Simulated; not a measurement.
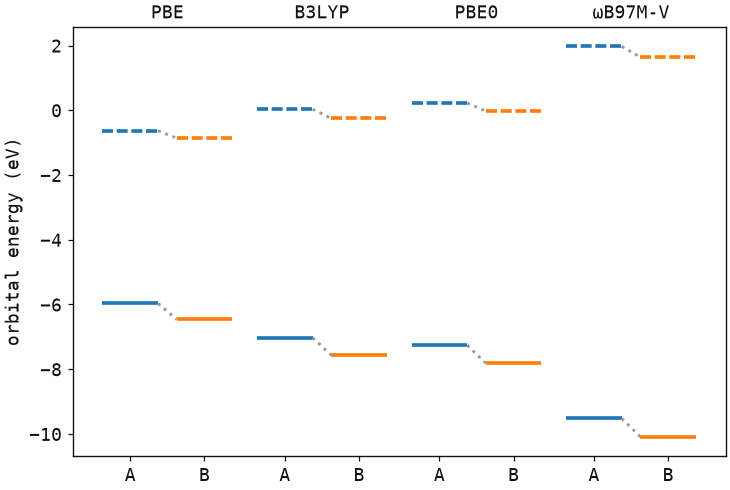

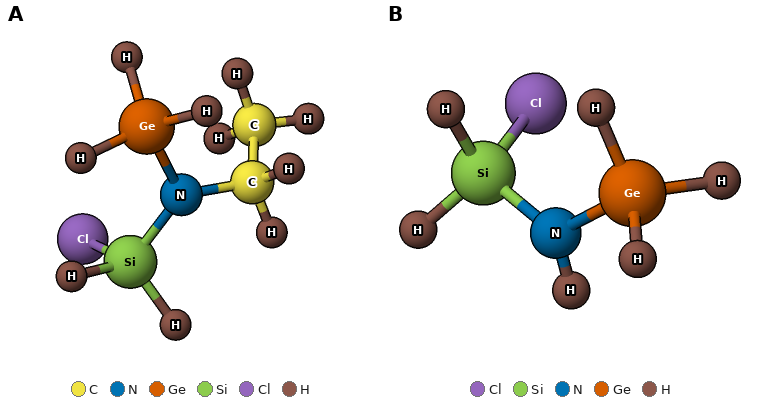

One change: A, C₂H₁₀ClGeNSi (SMILES CC[N]([GeH3])[SiH2]Cl), becomes B, GeSiNH₆Cl (SMILES Cl[SiH2][NH][GeH3]). C₂H₅ on N is replaced by H. HOMO (solid) and LUMO (dashed) computed in def2-TZVPP at PBE0-D4/def2-TZVP geometries, both minima by their frequencies, gas phase. Empty levels above zero depend strongly on the basis.

What does the change do to HOMO and LUMO?

PBE: the HOMO falls by 0.49 eV, the LUMO falls by 0.23 eV, and the separation goes from 5.34 to 5.60 eV. B3LYP: the HOMO falls by 0.54 eV, the LUMO falls by 0.29 eV, and the separation goes from 7.06 to 7.31 eV. PBE0: the HOMO falls by 0.55 eV, the LUMO falls by 0.25 eV, and the separation goes from 7.48 to 7.79 eV. ωB97M-V: the HOMO falls by 0.57 eV, the LUMO falls by 0.33 eV, and the separation goes from 11.49 to 11.73 eV.

Do the functionals agree on the effect?

They agree on the direction for both levels; the HOMO shift lies between −0.57 and −0.49 eV and the LUMO shift between −0.33 and −0.23 eV, while the separations themselves differ by up to 6.2 eV between functionals.

Note: one conformer of each flexible molecule.
